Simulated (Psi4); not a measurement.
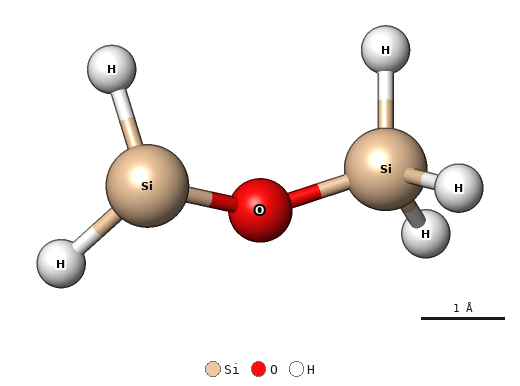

Fig. 1: The input geometry (ball-and-stick view, seen at an oblique angle). Bond lengths as drawn: H–Si 1.48 to 1.49 Å and O–Si 1.64 Å.

**Si₂H₅O: single-point calculation**

System: Si₂H₅O, multiplicity 2.
Method: MP2/6-311++G(2d,2p), UHF (Psi4 1.11).

The geometry comes from this level: PBE0-D4/def2-TZVP.

Log
```
=> Loading Basis Set <=

    Name: 6-311++G(2D,2P)
    Role: ORBITAL
    Keyword: BASIS

         ---------------------------------------------------------
                                   SCF
                              UHF Reference
                        1 Threads,   1525 MiB Core
         ---------------------------------------------------------

  ==> Geometry <==

    Molecular point group: c1
    Full point group: C1

    Geometry (in Bohr), charge = 0, multiplicity = 2:

       Center              X                  Y                   Z               Mass
    ------------   -----------------  -----------------  -----------------  -----------------
         SI          -1.952084992865     1.728218507815    -1.513208642910    27.976926534650
         O           -0.196718392865    -0.562507492185    -0.400159952910    15.994914619570
         SI           1.914672607135    -1.401167952185     1.702727277090    27.976926534650
         H           -3.126738752865     0.830787577815    -3.908814452910     1.007825032230
         H           -0.363581212865     4.012897397815    -1.990931412910     1.007825032230
         H            2.910369297135    -3.917527262185     0.979340117090     1.007825032230
         H            0.730003297135    -1.545354052185     4.243464047090     1.007825032230
         H            4.010567847135     0.467771187815     1.766788987090     1.007825032230

  Running in c1 symmetry.

  Rotational constants: A =      1.36962  B =      0.10326  C =      0.10049 [cm^-1]
  Rotational constants: A =  41060.14499  B =   3095.58521  C =   3012.53589 [MHz]
  Nuclear repulsion =  149.818918800842255

  Charge       = 0
  Multiplicity = 2
  Electrons    = 41
  Nalpha       = 21
  Nbeta        = 20

  ==> Algorithm <==

  SCF Algorithm Type is DF.
  DIIS enabled.
  MOM disabled.
  Fractional occupation disabled.
  Guess Type is SAD.
  Energy threshold   = 1.00e-08
  Density threshold  = 1.00e-08
  Integral threshold = 1.00e-12

  ==> Primary Basis <==

  Basis Set: 6-311++G(2D,2P)
    Blend: 6-311++G(2D,2P)
    Number of shells: 71
    Number of basis functions: 147
    Number of Cartesian functions: 153
    Spherical Harmonics?: true
    Max angular momentum: 2

   => Loading Basis Set <=

    Name: (6-311++G(2D,2P) AUX)
    Role: JKFIT
    Keyword: DF_BASIS_SCF

  ==> Integral Setup <==

  DFHelper Memory: AOs need 0.104 GiB; user supplied 1.118 GiB.
  SCF_SUBTYPE=INCORE selected. In-core MEM_DF algorithm will be used.
  Using in-core AOs.

  ==> MemDFJK: Density-Fitted J/K Matrices <==

    J tasked:                   Yes
    K tasked:                   Yes
    wK tasked:                   No
    Memory [MiB]:              1144
    Algorithm:                 Core
    Schwarz Cutoff:           1E-12
    Mask sparsity (%):       3.9521
    Fitting Condition:        1E-10

   => Auxiliary Basis Set <=

  Basis Set: (6-311++G(2D,2P) AUX)
    Blend: AUG-CC-PVTZ-JKFIT
    Number of shells: 184
    Number of basis functions: 626
    Number of Cartesian functions: 766
    Spherical Harmonics?: true
    Max angular momentum: 4

  Minimum eigenvalue in the overlap matrix is 6.3413503722E-04.
  Reciprocal condition number of the overlap matrix is 6.8534295601E-05.
    Using symmetric orthogonalization.

  ==> Pre-Iterations <==

  SCF Guess: Superposition of Atomic Densities via on-the-fly atomic UHF (no occupation information).

   -------------------------
    Irrep   Nso     Nmo
   -------------------------
     A        147     147
   -------------------------
    Total     147     147
   -------------------------

  ==> Iterations <==

                           Total Energy        Delta E     RMS |[F,P]|

   @DF-UHF iter SAD:  -654.83917111304572   -6.54839e+02   0.00000e+00
   @DF-UHF iter   1:  -655.60533088578563   -7.66160e-01   3.45780e-03 ADIIS/DIIS
   @DF-UHF iter   2:  -655.67759753227938   -7.22666e-02   2.34493e-03 ADIIS/DIIS
   @DF-UHF iter   3:  -655.72010811929056   -4.25106e-02   3.58397e-04 ADIIS/DIIS
   @DF-UHF iter   4:  -655.72259651253432   -2.48839e-03   9.01824e-05 DIIS
   @DF-UHF iter   5:  -655.72290046626574   -3.03954e-04   2.73362e-05 DIIS
   @DF-UHF iter   6:  -655.72294130590876   -4.08396e-05   8.13660e-06 DIIS
   @DF-UHF iter   7:  -655.72294490543823   -3.59953e-06   2.93644e-06 DIIS
   @DF-UHF iter   8:  -655.72294532927674   -4.23839e-07   9.58722e-07 DIIS
   @DF-UHF iter   9:  -655.72294536882600   -3.95493e-08   3.66195e-07 DIIS
   @DF-UHF iter  10:  -655.72294537456582   -5.73982e-09   1.50393e-07 DIIS
   @DF-UHF iter  11:  -655.72294537561902   -1.05319e-09   5.48058e-08 DIIS
   @DF-UHF iter  12:  -655.72294537576772   -1.48702e-10   1.61348e-08 DIIS
   @DF-UHF iter  13:  -655.72294537577955   -1.18234e-11   5.09357e-09 DIIS
  Energy and wave function converged.

  ==> Post-Iterations <==

   @Spin Contamination Metric:   3.722416492E-03
   @S^2 Expected:                7.500000000E-01
   @S^2 Observed:                7.537224165E-01
   @S   Expected:                5.000000000E-01
   @S   Observed:                5.000000000E-01

    Orbital Energies [Eh]
    ---------------------

    Alpha Occupied:

       1A    -68.813727     2A    -68.805315     3A    -20.563869
       4A     -6.156216     5A     -6.147216     6A     -4.269199
       7A     -4.260820     8A     -4.259664     9A     -4.255366
      10A     -4.254355    11A     -4.254346    12A     -1.348863
      13A     -0.798138    14A     -0.679533    15A     -0.600218
      16A     -0.591144    17A     -0.583329    18A     -0.489971
      19A     -0.472356    20A     -0.458164    21A     -0.331790

    Alpha Virtual:

      22A      0.051347    23A      0.060887    24A      0.064070
      25A      0.077334    26A      0.077691    27A      0.092793
      28A      0.093900    29A      0.097309    30A      0.098819
      31A      0.113356    32A      0.120181    33A      0.136308
      34A      0.166071    35A      0.186993    36A      0.200586
      37A      0.207334    38A      0.222022    39A      0.230885
      40A      0.238968    41A      0.262424    42A      0.302113
      43A      0.318084    44A      0.351878    45A      0.361590
      46A      0.365119    47A      0.378317    48A      0.389173
      49A      0.413032    50A      0.442117    51A      0.463644
      52A      0.482501    53A      0.490051    54A      0.543697
      55A      0.561486    56A      0.567916    57A      0.585991
      58A      0.597695    59A      0.642195    60A      0.658580
      61A      0.688070    62A      0.701606    63A      0.739703
      64A      0.807900    65A      0.831214    66A      0.853387
      67A      0.870464    68A      0.883127    69A      0.927621
      70A      0.942967    71A      0.964545    72A      0.984552
      73A      1.014821    74A      1.021660    75A      1.098408
      76A      1.116562    77A      1.137143    78A      1.169270
      79A      1.227013    80A      1.310123    81A      1.321463
      82A      1.355895    83A      1.414699    84A      1.480742
      85A      1.489904    86A      1.525411    87A      1.543521
      88A      1.562585    89A      1.573393    90A      1.587987
      91A      1.594579    92A      1.792218    93A      1.832915
      94A      1.858563    95A      1.892655    96A      1.920937
      97A      1.956634    98A      1.990845    99A      2.022224
     100A      2.063301   101A      2.079722   102A      2.091461
     103A      2.116717   104A      2.124468   105A      2.131928
     106A      2.165911   107A      2.657160   108A      3.009772
     109A      3.067473   110A      3.110107   111A      3.144061
     112A      3.172484   113A      3.199484   114A      4.153872
     115A      4.157969   116A      4.177129   117A      4.192484
     118A      4.201778   119A      4.207861   120A      4.248541
     121A      4.262831   122A      4.268739   123A      4.294160
     124A      4.430189   125A      4.446871   126A      4.474933
     127A      4.504100   128A      4.506569   129A      5.587473
     130A      5.644805   131A      5.859253   132A      6.190681
     133A      6.312230   134A      7.350457   135A      7.402365
     136A      7.471224   137A      7.687285   138A      7.847377
     139A     12.189377   140A     12.256267   141A     12.260845
     142A     12.284445   143A     12.471062   144A     12.502926
     145A     51.661635   146A    144.006294   147A    144.147649

    Beta Occupied:

       1A    -68.807589     2A    -68.805340     3A    -20.560350
       4A     -6.147507     5A     -6.147250     6A     -4.257299
       7A     -4.256139     8A     -4.255463     9A     -4.254375
      10A     -4.254328    11A     -4.247922    12A     -1.338789
      13A     -0.785923    14A     -0.660631    15A     -0.588082
      16A     -0.578988    17A     -0.561787    18A     -0.482719
      19A     -0.464997    20A     -0.450979

    Beta Virtual:

      21A      0.036602    22A      0.053387    23A      0.063208
      24A      0.067315    25A      0.078438    26A      0.086674
      27A      0.094681    28A      0.096375    29A      0.099297
      30A      0.115279    31A      0.119572    32A      0.124802
      33A      0.143327    34A      0.170475    35A      0.193650
      36A      0.208699    37A      0.219052    38A      0.224310
      39A      0.243875    40A      0.259052    41A      0.266288
      42A      0.306281    43A      0.324595    44A      0.354586
      45A      0.365395    46A      0.371360    47A      0.392721
      48A      0.403623    49A      0.422454    50A      0.458132
      51A      0.469393    52A      0.503559    53A      0.511315
      54A      0.553061    55A      0.565542    56A      0.583075
      57A      0.597333    58A      0.607207    59A      0.650202
      60A      0.679733    61A      0.697915    62A      0.711983
      63A      0.750172    64A      0.818664    65A      0.831266
      66A      0.856642    67A      0.875037    68A      0.891552
      69A      0.937659    70A      0.945289    71A      0.968295
      72A      0.994889    73A      1.021126    74A      1.031270
      75A      1.101292    76A      1.120256    77A      1.141644
      78A      1.177153    79A      1.233301    80A      1.310868
      81A      1.321955    82A      1.380658    83A      1.421590
      84A      1.481931    85A      1.496003    86A      1.538001
      87A      1.549601    88A      1.567241    89A      1.576656
      90A      1.594112    91A      1.599900    92A      1.795211
      93A      1.839222    94A      1.867595    95A      1.898916
      96A      1.924357    97A      1.962960    98A      1.994618
      99A      2.032406   100A      2.067352   101A      2.087081
     102A      2.094046   103A      2.119409   104A      2.128999
     105A      2.136067   106A      2.169035   107A      2.659538
     108A      3.013538   109A      3.073964   110A      3.110976
     111A      3.146012   112A      3.176512   113A      3.200634
     114A      4.153863   115A      4.163154   116A      4.178604
     117A      4.195167   118A      4.204573   119A      4.210463
     120A      4.252072   121A      4.262926   122A      4.269374
     123A      4.294230   124A      4.431621   125A      4.449839
     126A      4.478716   127A      4.504184   128A      4.506715
     129A      5.595802   130A      5.647687   131A      5.861983
     132A      6.200817   133A      6.314251   134A      7.357138
     135A      7.409920   136A      7.476551   137A      7.690419
     138A      7.851013   139A     12.205470   140A     12.257628
     141A     12.261285   142A     12.285644   143A     12.472862
     144A     12.504390   145A     51.663853   146A    144.010391
     147A    144.148477

    Final Occupation by Irrep:
              A
    DOCC [    20 ]
    SOCC [     1 ]
    NA   [    21 ]
    NB   [    20 ]

  @DF-UHF Final Energy:  -655.72294537577955

   => Energetics <=

    Nuclear Repulsion Energy =            149.8189188008422548
    One-Electron Energy =               -1206.7836682831507460
    Two-Electron Energy =                 401.2418041065289458
    Total Energy =                       -655.7229453757795454

  UHF NO Occupations:
  HONO-2 :   19  A 1.9997942
  HONO-1 :   20  A 1.9985396
  HONO-0 :   21  A 1.0000000
  LUNO+0 :   22  A 0.0014604
  LUNO+1 :   23  A 0.0002058
  LUNO+2 :   24  A 0.0001479
  LUNO+3 :   25  A 0.0000201

Computation Completed

Properties will be evaluated at   0.000000,   0.000000,   0.000000 [a0]

Properties computed using the SCF density matrix

 Multipole Moments:

 ------------------------------------------------------------------------------------
     Multipole            Electronic (a.u.)      Nuclear  (a.u.)        Total (a.u.)
 ------------------------------------------------------------------------------------

 L = 1.  Multiply by 2.5417464519 to convert [e a0] to [Debye]
 Dipole X            :         -2.0093685            2.0630999            0.0537314
 Dipole Y            :          0.1750840           -0.0727773            0.1023067
 Dipole Z            :         -0.4180320            0.5418285            0.1237965
 Magnitude           :                                                    0.1693496

 ------------------------------------------------------------------------------------

	total time  =          4 seconds =       0.07 minutes

  //>>>>>>>>>>>>>>>>>>>>>>>>>>>>>>>>>>>//
  //               DFMP2               //
  //<<<<<<<<<<<<<<<<<<<<<<<<<<<<<<<<<<<//

   => Loading Basis Set <=

    Name: (6-311++G(2D,2P) AUX)
    Role: RIFIT
    Keyword: DF_BASIS_MP2

	 --------------------------------------------------------
	                          DF-MP2
	      2nd-Order Density-Fitted Moller-Plesset Theory
	              UMP2 Wavefunction,   1 Threads

	 --------------------------------------------------------

	 --------------------------------------------------------
	                 NBF =   147, NAUX =   630
	 --------------------------------------------------------
	   CLASS    FOCC     OCC    AOCC    AVIR     VIR    FVIR
	   ALPHA      11      21      10     126     126       0
	    BETA      11      20       9     127     127       0
	 --------------------------------------------------------

	-----------------------------------------------------------
	 ==================> DF-MP2 Energies <====================
	-----------------------------------------------------------
	 Reference Energy          =    -655.7229453757795454 [Eh]
	 Singles Energy            =      -0.0000000000000000 [Eh]
	 Same-Spin Energy          =      -0.0893729754277256 [Eh]
	 Opposite-Spin Energy      =      -0.3310094478867074 [Eh]
	 Correlation Energy        =      -0.4203824233144330 [Eh]
	 Total Energy              =    -656.1433277990939814 [Eh]
	-----------------------------------------------------------
	 ================> DF-SCS-MP2 Energies <==================
	-----------------------------------------------------------
	 SCS Same-Spin Scale       =       0.3333333333333333 [-]
	 SCS Opposite-Spin Scale   =       1.2000000000000000 [-]
	 SCS Same-Spin Energy      =      -0.0297909918092419 [Eh]
	 SCS Opposite-Spin Energy  =      -0.3972113374640489 [Eh]
	 SCS Correlation Energy    =      -0.4270023292732907 [Eh]
	 SCS Total Energy          =    -656.1499477050527958 [Eh]
	-----------------------------------------------------------

	total time  =          0 seconds =       0.00 minutes
```

Standard output
```
mp2 energy: -656.1433277991 Eh
```

This output came from the following input.

The input (calc.py)
```python
import psi4

psi4.set_memory('1600 MB')
psi4.set_num_threads(1)
psi4.core.set_output_file('run.log', False)

molecule = psi4.geometry("""
0 2
Si    -2.42111711     1.76311447    -1.63631385
O     -0.66575051    -0.52761153    -0.52326516
Si     1.44564049    -1.36627199     1.57962207
H     -3.59577087     0.86568354    -4.03191966
H     -0.83261333     4.04779336    -2.11403662
H      2.44133718    -3.88263130     0.85623491
H      0.26097118    -1.51045809     4.12035884
H      3.54153573     0.50266715     1.64368378
units au
symmetry c1
""")

psi4.set_options(dict(basis='6-311++G(2d,2p)', reference='uhf', puream=True, scf_type='df', num_frozen_docc=11, maxiter=100))

e_tot = psi4.energy('mp2')
print(f'mp2 energy: {e_tot:.10f} Eh')
```

Command:
```bash
python calc.py
```

Results in brief

| quantity | value |
| --- | --- |
| outcome | converged |
| total energy | −656.143328 hartree |
| SCF energy | −655.722945 hartree |
| MP2 energy | −656.143328 hartree |
| correlation energy | −0.420382 hartree |
| basis functions | 147 |
| ⟨S²⟩ | 0.754 |
| hardware | 1 thread of Intel Xeon @ 2.90GHz (Ice Lake), 16 GiB of memory available, shared host |
| wall time | 6 s |
| peak memory | 0.31 GiB |
